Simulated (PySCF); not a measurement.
**Single-point calculation of GaNH₄ (charge +1)**

- system: GaNH₄ (GaH2(NH2)), charge +1, multiplicity 2
- method: CASSCF/def2-SVP, ROHF (PySCF 2.14.0)

The geometry is that of the parent species in another charge or spin state. The geometry comes from this level: GFN2-xTB.

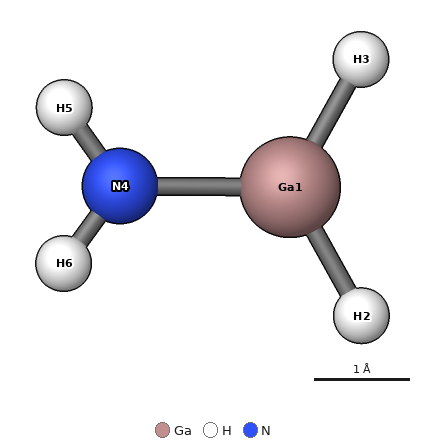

Fig. 1: The input geometry (ball-and-stick view, seen on its broad side; atoms are numbered from 1 in the order of the input). Sticks mark near contacts. Bond lengths as drawn: Ga–H 1.55 Å, Ga–N 1.80 Å and H–N 1.01 Å.

**Input (calc.py)**
```python
import numpy
from pyscf import gto, scf, mp, mcscf

system = gto.Mole()
system.atom = '''
Ga   0.424050   0.733460   0.007650
H    1.890040   0.754090   0.501460
H   -0.291350   2.018260  -0.474150
N   -0.478200  -0.825800  -0.001250
H   -1.435720  -0.951110  -0.308080
H   -0.108820  -1.728900   0.274370
'''
system.spin = 1
system.verbose = 3
system.basis = 'def2-svp'
system.max_memory = 1860
system.charge = 1
system.build()

mf = scf.ROHF(system)
mf.conv_tol = 1e-10
mf.kernel()
if not mf.converged:
    mf = mf.newton().run(mf.mo_coeff, mf.mo_occ)

pt = mp.MP2(scf.addons.convert_to_uhf(mf)).run()
noons, natorbs = mcscf.addons.make_natural_orbitals(pt)
print('natural occupations', numpy.round(noons[:40], 4))
cas = mcscf.CASSCF(mf, 4, 3)
cas.fix_spin_(ss=0.75)
cas.natorb = True
cas.kernel(natorbs)
etot = cas.e_tot
print('Final energy', etot)
```

Hardware: 1 thread of Arm Neoverse V1, 24 GiB of memory available, shared host.

Launched with:
```bash
OMP_NUM_THREADS=1 python calc.py
```

**The program's output**
```
converged SCF energy = -1979.43004386172
E(UMP2) = -1979.82256032503  E_corr = -0.392516463311188
E(SCS-UMP2) = -1979.80794705217  E_corr = -0.377903190447901
natural occupations [2.     2.     2.     2.     2.     1.9999 1.9993 1.9988 1.9986 1.9985
 1.9899 1.9895 1.9895 1.9894 1.9893 1.9836 1.9766 1.9743 1.9716 1.9701
 0.9924 0.0201 0.0175 0.0146 0.0143 0.0126 0.0116 0.0109 0.0103 0.0088
 0.0087 0.0079 0.0061 0.0054 0.0049 0.0039 0.0038 0.0037 0.0032 0.0031]
CASSCF energy = -1979.45146902614
CASCI E = -1979.45146902614  E(CI) = -4.72298123367841  S^2 = 0.7500000
Final energy -1979.4514690261383
```

**Results in brief**

- outcome: converged
- total energy: −1979.451469 hartree
- SCF energy: −1979.430044 hartree
- CASSCF energy: −1979.451469 hartree
- correlation energy: −0.021425 hartree
- basis functions: 66
- ⟨S²⟩: 0.750
- wall time: 15 s
- peak memory: 0.19 GiB

**Notes**

The record of the run, not the program, notes: dipole of an ion depends on the origin.
